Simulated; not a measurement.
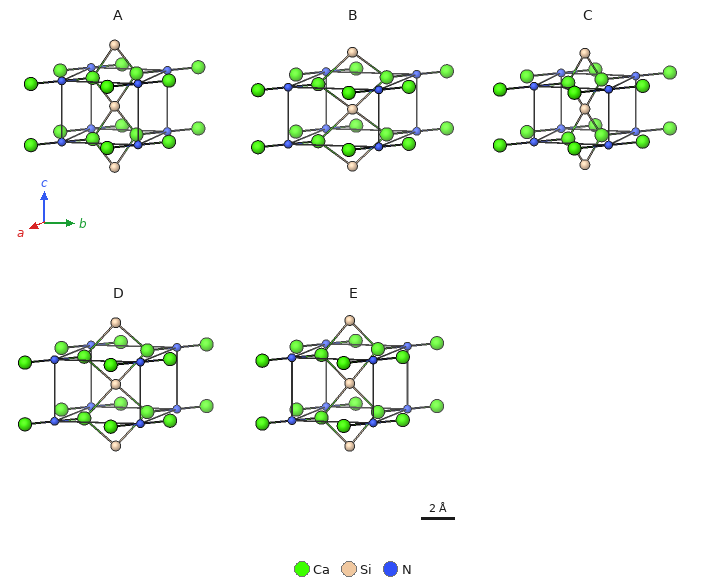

5 geometries from one relaxation of crystalline Ca2SiN (a generated structure, set up in Cmmm) (coarse preliminary run), in shuffled order. A ball-and-stick model of the cell of the calculation, seen slightly off an axis.

All numbers below come from DFT PBE, scalar-relativistic, plane waves, PAW. Set-up: plane-wave cutoff 420 eV; k-point mesh 4 × 4 × 6; occupations gaussian; smearing width 0.1 eV; collinear spin; cell and atoms relaxed; force threshold 0.04 eV/Å; at most 70 steps.

Order the frames from highest to lowest energy.

C, A, E, D, B. They are steps 0, 2, 4, 6, 13, at +2398 meV per atom, +582 meV per atom, +93.7 meV per atom, +55.2 meV per atom relative to the last. The largest moves relative to the cell, 0.93 Å, are those of Ca atoms. Si and N stay in place. The volume changes by +43.5 %, with a = b 4.770 → 5.726 Å (+20.0 %), c 3.541 → 3.623 Å (+2.3 %), γ 98.1° → 105.5°. Near-neighbour distances that change, for instance: Ca–Ca 2.364 → 4.854 Å, Ca–Si 2.129 → 3.028 Å, Ca–N 2.421 → 2.130 Å, Ca–Ca 3.363 → 3.480 Å. Bond angles that change, for instance: Ca–Si–Ca 67.5° → 106.5°, Si–Ca–Si 112.5° → 73.5°, Ca–Si–Ca 112.5° → 73.5°. The space group stays Cmmm (No. 65). After 11 accepted moves (13 points after the start) the energy has fallen by 2398 meV per atom. The largest force component goes from 9.8 to 0.02 eV/Å. Pressure: 37.52 GPa at the start and 0.00 GPa at the end. The SCF was repeated twice at an unchanged geometry on a basis and grid sized afresh for the cell, which shifted the energy by 38.8 meV per atom at most. The program noted that the starting moments weren't kept. The run may lie on a higher electronic state than the lowest, so the end point isn't shown to be the ground-state structure.

The PBE cell relaxation behind this (4 atoms in its input) took 5.1 min (wall time) on one thread of Intel Xeon at 2.5 GHz (Skylake/Cascade Lake), with a peak memory of 0.51 GiB. Launch command: `dft run input.yaml --threads 1 --pin off --max-ram 2560MiB --backend cpu --events-out ev --progress --plain --runs-dir out`. The host was shared, and the program was a development build.
